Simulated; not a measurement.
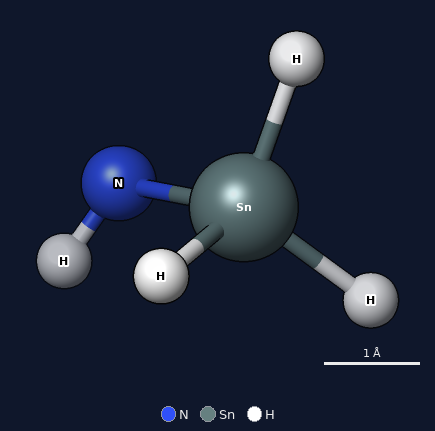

*The structure as given in the input (ball-and-stick view, seen at a tilt). Sticks mark near contacts.*

## Geometry relaxation of SnNH4

SnNH4, multiplicity 2, computed with r2SCAN/def2-SVP, UKS, core potentials def2-SVP.

Figures and captions count atoms from 1; the log counts them from 0 in places.

The input
```yaml
crystal:
  periodic: [false, false, false]
  atoms:
    - {symbol: "N", position_ang: [-0.343000, -0.532900, -0.516500]}
    - {symbol: Sn, position_ang: [0.897300, -0.629400, 1.085100]}
    - {symbol: H, position_ang: [0.037300, -1.004000, -1.326200]}
    - {symbol: H, position_ang: [1.451700, -2.239000, 1.169900]}
    - {symbol: H, position_ang: [-0.052600, -0.195500, 2.433700]}
    - {symbol: H, position_ang: [2.220200, 0.458400, 0.948000]}
basis:
  gaussian:
    orbitals: def2-SVP
magnetization:
  spin_polarized: true
  initial_magnetization: 1
hamiltonian:
  xc: {name: r2SCAN}
relax: {}
```

Launched with:
```bash
dft run molecule.yaml --threads 1 --pin off --max-ram 3480MiB --events-out events.jsonl --progress --plain --runs-dir runs
```

The program's output
```
The last accepted step is kept in runs//last_step.txt (removed where the run ends without a failure and the disk answers)
Functional definition: r2SCAN
  name "r2SCAN"
  parameter k0 = 0.174
  parameter k1 = 0.065
  parameter a1 = 4.9479
  exchange = r2scan_x(k0 = k0, k1 = k1, a1 = a1)
  correlation = r2scan_c
695 factors; their error is unknown
mean field evaluation 1: about -7376.3449 eV, gradient 3.8e1 eV
mean field evaluation 2: about -7287.3862 eV, gradient 9.8e1 eV
mean field evaluation 4: about -7383.4977 eV, gradient 4.6e0 eV
mean field evaluation 8: about -7383.6831 eV, gradient 1.2e-1 eV
mean field evaluation 16: about -7383.6669 eV, gradient 1.7e-3 eV
mean field -7383.66688401 eV, -271.3447531580 hartree, gradient 5.6e-5 eV, S^2 0.755796; 2 other end points of the search recorded, 0 dependent functions left out
the calculation of the forces begins
reference -7383.66689648 eV, -271.3447536165 hartree; 17, 16 occupied and 43, 44 virtual orbitals, 695 factors
relax step   1: F+E_penalty+E_count = -7383.66688401 eV  Δ(F+E_penalty+E_count) = +0.000e0 eV  max|allowed force component| = 1.132e0 eV/Å  Δτ_max = 0.0000 Å  (53 SCF iters, accepted)
these checks for a lower state are left out or cut short: starts, cluster_reference, orbital_swaps, neighbouring_geometries, increment
695 factors; their error is unknown
mean field evaluation 32: about -7383.7264 eV, gradient 2.0e-3 eV
mean field -7383.72640674 eV, -271.3469405782 hartree, gradient 3.3e-5 eV, S^2 0.756220; 0 other end points of the search recorded, 0 dependent functions left out
the calculation of the forces begins
reference -7383.72641924 eV, -271.3469410374 hartree; 17, 16 occupied and 43, 44 virtual orbitals, 695 factors
relax step   2: F+E_penalty+E_count = -7383.72640674 eV  Δ(F+E_penalty+E_count) = -5.952e-2 eV  max|allowed force component| = 2.195e-1 eV/Å  Δτ_max = 0.1663 Å  (38 SCF iters, accepted)
these checks for a lower state are left out or cut short: starts, cluster_reference, orbital_swaps, neighbouring_geometries, increment
695 factors; their error is unknown
mean field -7383.73338931 eV, -271.3471971828 hartree, gradient 1.2e-5 eV, S^2 0.756216; 0 other end points of the search recorded, 0 dependent functions left out
the calculation of the forces begins
reference -7383.73340181 eV, -271.3471976421 hartree; 17, 16 occupied and 43, 44 virtual orbitals, 695 factors
relax step   3: F+E_penalty+E_count = -7383.73338931 eV  Δ(F+E_penalty+E_count) = -6.983e-3 eV  max|allowed force component| = 6.987e-2 eV/Å  Δτ_max = 0.0634 Å  (40 SCF iters, accepted)
these checks for a lower state are left out or cut short: starts, cluster_reference, orbital_swaps, neighbouring_geometries, increment
695 factors; their error is unknown
mean field -7383.73406032 eV, -271.3472218420 hartree, gradient 1.0e-5 eV, S^2 0.756216; 0 other end points of the search recorded, 0 dependent functions left out
the calculation of the forces begins
reference -7383.73407281 eV, -271.3472223010 hartree; 17, 16 occupied and 43, 44 virtual orbitals, 695 factors
relax step   4: F+E_penalty+E_count = -7383.73406032 eV  Δ(F+E_penalty+E_count) = -6.710e-4 eV  max|allowed force component| = 2.009e-2 eV/Å  Δτ_max = 0.0125 Å  (40 SCF iters, accepted)
these checks for a lower state are left out or cut short: starts, cluster_reference, orbital_swaps, neighbouring_geometries, increment
695 factors; their error is unknown
mean field -7383.73409554 eV, -271.3472231363 hartree, gradient 2.8e-5 eV, S^2 0.756218; 0 other end points of the search recorded, 0 dependent functions left out
the calculation of the forces begins
reference -7383.73410803 eV, -271.3472235954 hartree; 17, 16 occupied and 43, 44 virtual orbitals, 695 factors
relax step   5: F+E_penalty+E_count = -7383.73409554 eV  Δ(F+E_penalty+E_count) = -3.522e-5 eV  max|allowed force component| = 4.680e-3 eV/Å  Δτ_max = 0.0033 Å  (32 SCF iters, accepted)
695 factors; their error is unknown
mean field evaluation 64: about -7383.7340 eV, gradient 1.1e-1 eV
```

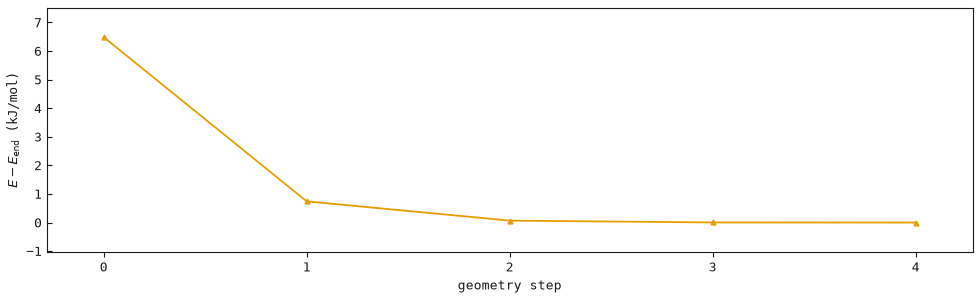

*Progress of the relaxation, step by step (the first geometry is step 0 here and step 1 in the log).*

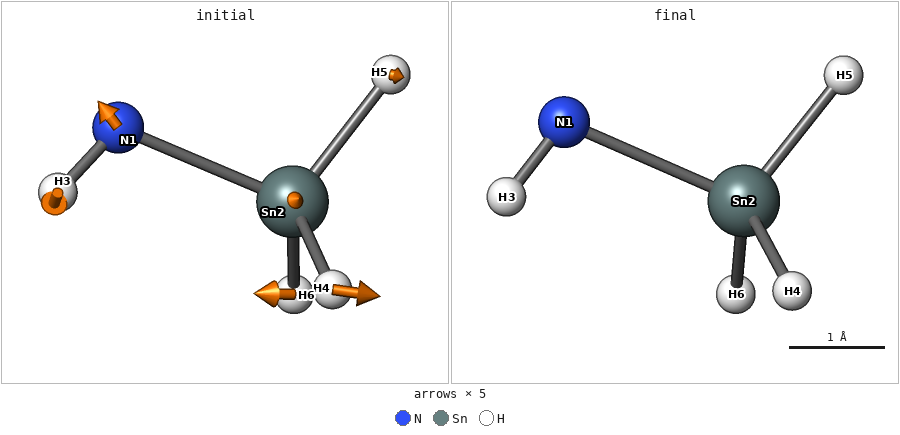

*Before (left) and after (right) the relaxation, at one scale (ball-and-stick view, seen at a tilt). The orange arrows give the displacements, magnified 5 times.*

The largest moves after the best rigid fit, 0.10 Å, are those of H3 and H4. Largest moves by element: H 0.10 Å, N 0.07 Å, Sn 0.04 Å. Among the contacts that change: N1–Sn2 2.028 → 2.094 Å, N1–H3 1.011 → 1.037 Å, Sn2–H4 1.705 → 1.718 Å. Among the angles that change: Sn2–N1–H3 112.3° → 106.1°, N1–Sn2–H4 106.4° → 111.0°, N1–Sn2–H6 112.2° → 108.4°. After 4 geometry steps the energy has fallen by 6.48 kJ/mol. Largest force component: 1.1 eV/Å at the start, 0.0047 eV/Å at the end. (Atoms are counted from 1 in the order of the input.)

```
mean field -7383.73409554 eV, -271.3472231363 hartree, gradient 2.9e-5 eV, S^2 0.756218; 3 other end points of the search recorded, 0 dependent functions left out
the calculation of the forces begins
reference -7383.73410803 eV, -271.3472235954 hartree; 17, 16 occupied and 43, 44 virtual orbitals, 695 factors
Total energy: -7383.73410803 eV, -271.3472235954 hartree
Atom 0 at    -0.406757    -0.513738    -0.544318 Å, force     0.002654    -0.004059    -0.003010 eV/Å
Atom 1 at     0.884489    -0.659690     1.098076 Å, force    -0.000450     0.002240    -0.000761 eV/Å
Atom 2 at     0.101507    -0.930356    -1.346613 Å, force    -0.001902     0.003251     0.004680 eV/Å
Atom 3 at     1.488232    -2.259675     1.264987 Å, force    -0.000444    -0.000968    -0.000339 eV/Å
Atom 4 at    -0.043739    -0.212300     2.459608 Å, force    -0.000076    -0.000138    -0.000351 eV/Å
Atom 5 at     2.187169     0.433359     0.862261 Å, force     0.000218    -0.000327    -0.000218 eV/Å
Dipole moment:     0.312869    -0.134598     0.007050 e Å
```

Trajectory as extended XYZ (Å, eV, eV/Å), 5 frames, from step=1 to step=5
```
6
Properties=species:S:1:pos:R:3:forces:R:3 step=1 energy=-7383.66688
N    -0.3430   -0.5329   -0.5165   -1.1323   0.6617   0.0053
Sn    0.8973   -0.6294    1.0851    0.5325   0.0040   0.5879
H     0.0373   -1.0040   -1.3262    0.5090  -0.4432  -0.6996
H     1.4517   -2.2390    1.1699    0.1349  -0.1828   0.1454
H    -0.0526   -0.1955    2.4337   -0.0207  -0.0184   0.0226
H     2.2202    0.4584    0.9480   -0.0234  -0.0213  -0.0615
6
Properties=species:S:1:pos:R:3:forces:R:3 step=2 energy=-7383.72641
N    -0.4061   -0.5148   -0.5374   -0.1301   0.0058  -0.1537
Sn    0.8849   -0.6651    1.0866    0.2167  -0.2027   0.2195
H     0.0739   -0.8952   -1.3733    0.0431  -0.0183   0.0456
H     1.5172   -2.2649    1.3205   -0.1027   0.1798  -0.0992
H    -0.0557   -0.2236    2.4424    0.0061   0.0293  -0.0065
H     2.1966    0.4213    0.8552   -0.0331   0.0062  -0.0057
6
Properties=species:S:1:pos:R:3:forces:R:3 step=3 energy=-7383.73339
N    -0.4035   -0.5150   -0.5385    0.0119  -0.0265  -0.0699
Sn    0.8874   -0.6644    1.1027    0.0034  -0.0141  -0.0244
H     0.1002   -0.9263   -1.3483   -0.0225   0.0243   0.0667
H     1.4920   -2.2690    1.2624   -0.0183   0.0578   0.0140
H    -0.0484   -0.2039    2.4556    0.0181  -0.0257   0.0037
H     2.1833    0.4362    0.8601    0.0074  -0.0159   0.0098
6
Properties=species:S:1:pos:R:3:forces:R:3 step=4 energy=-7383.73406
N    -0.4065   -0.5120   -0.5450    0.0052  -0.0055  -0.0075
Sn    0.8844   -0.6588    1.0973   -0.0024   0.0156   0.0064
H     0.1012   -0.9334   -1.3453   -0.0058   0.0055   0.0033
H     1.4871   -2.2576    1.2641    0.0073  -0.0201  -0.0008
H    -0.0434   -0.2142    2.4598   -0.0015   0.0042  -0.0003
H     2.1882    0.4335    0.8632   -0.0028   0.0002  -0.0011
6
Properties=species:S:1:pos:R:3:forces:R:3 step=5 energy=-7383.73410
N    -0.4068   -0.5137   -0.5443    0.0027  -0.0041  -0.0030
Sn    0.8845   -0.6597    1.0981   -0.0004   0.0022  -0.0008
H     0.1015   -0.9304   -1.3466   -0.0019   0.0033   0.0047
H     1.4882   -2.2597    1.2650   -0.0004  -0.0010  -0.0003
H    -0.0437   -0.2123    2.4596   -0.0001  -0.0001  -0.0004
H     2.1872    0.4334    0.8623    0.0002  -0.0003  -0.0002
```

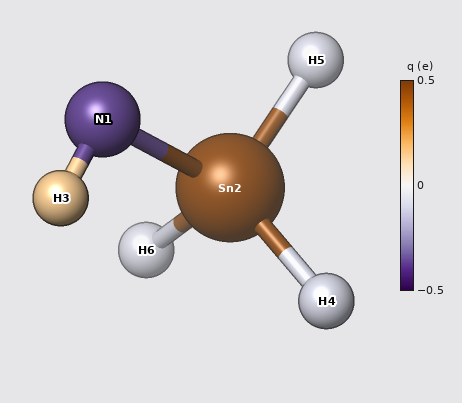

*Mulliken charges, as the colour of each atom (ball-and-stick view, seen at a tilt; atoms are numbered from 1 in the order of the input).*

By element: N −0.35, Sn +0.48 and H −0.09 to +0.14 e.

Key numbers

| quantity | value |
| --- | --- |
| outcome | converged |
| total energy | −271.347224 hartree |
| basis functions | 60 |
| largest force | 0.006 eV/Å |
| ⟨S²⟩ | 0.756 |
| SCF solution under orbital rotations | stable |
| dipole moment | 1.64 D |
| hardware | 1 thread of Arm Neoverse V1, 24 GiB of memory available, shared host |
| wall time | 32 s |
| peak memory | 0.16 GiB |
